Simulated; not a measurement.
**Single-point calculation, with input and output: C₂H₆GaSb**

The run: single-point calculation of C₂H₆GaSb, SMILES [CH3][Sb]1[CH2][GaH]1. Method and program: RKS SVWN5/def2-mTZVPP.

The geometry comes from this level: PBE0-D4/def2-TZVP.

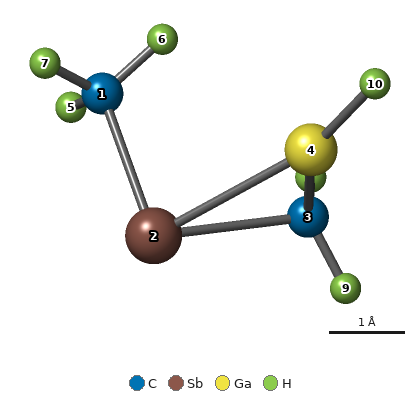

*The input geometry (ball-and-stick view, seen at a tilt; atoms are numbered from 1 in the order of the input). Sticks mark near contacts.*

## Input
```yaml
crystal:
  periodic: [false, false, false]
  atoms:
    - {symbol: C, position_ang: [0.521666, 1.649505, -0.223085]}
    - {symbol: Sb, position_ang: [0.981759, 0.067053, 1.210685]}
    - {symbol: C, position_ang: [-0.909166, -1.068993, 0.742199]}
    - {symbol: Ga, position_ang: [0.392601, -1.684022, -0.566447]}
    - {symbol: H, position_ang: [-0.032043, 2.427826, 0.302869]}
    - {symbol: H, position_ang: [-0.083810, 1.295059, -1.058404]}
    - {symbol: H, position_ang: [1.451689, 2.065776, -0.609139]}
    - {symbol: H, position_ang: [-1.760560, -0.443796, 0.483146]}
    - {symbol: H, position_ang: [-1.153653, -1.753577, 1.553752]}
    - {symbol: H, position_ang: [0.591506, -2.554822, -1.835586]}
basis:
  gaussian: {orbitals: def2-mTZVPP}
hamiltonian: {xc: {name: SVWN5}}
outputs: {forces: true}
output: {forces: true}
```

Hardware: 4 threads of Arm Neoverse V2, 23 GiB of memory available, shared host.

Run as:
```bash
dft run in.yaml --threads 4 --pin off --events-out ev --progress --plain --max-ram 10444MiB
```

## The program's output
```
Error: YAML parse error: error: line 17 column 1: unknown field `outputs`, expected one of crystal, accuracy, basis, kpoints, hamiltonian, magnetization, projection, total_charge, correlation, batch, efield, external_charges, scf, relax, neb, saddle, md, ramp, phonons, dielectric, real_time, elastic, magnetic_configurations, gw, evaluate, workflow, output, checkpoint, execution
  --> <input>:17:1
   |
15 |   gaussian: {orbitals: def2-mTZVPP}
16 | hamiltonian: {xc: {name: SVWN5}}
17 | outputs: {forces: true}
   | ^ unknown field `outputs`, expected one of crystal, accuracy, basis, kpoints, hamiltonian, magnetization, projection, total_charge, correlation, batch, efield, external_charges, scf, relax, neb, saddle, md, ramp, phonons, dielectric, real_time, elastic, magnetic_configurations, gw, evaluate, workflow, output, checkpoint, execution
18 | output: {forces: true}
   |
```

## What the run reported

- outcome: refused by the program

## Diagnosis

A setting was made wrong on purpose: key. The program refused the input: “YAML parse error: error: line 17 column 1: unknown field `outputs`, expected one of crystal, accuracy, basis, kpoints, hamiltonian, magnetization, projection, total_charge, correlation, batch, efield, external_charges, scf, relax, neb, saddle, md, ramp, phonons, dielectric, real_time, elastic, magnetic_configurations, …”

The run behind this (10 atoms in its input) lasted 0.05 s of wall time on 4 threads of Arm Neoverse V2. The machine was shared, and the program was a development build.
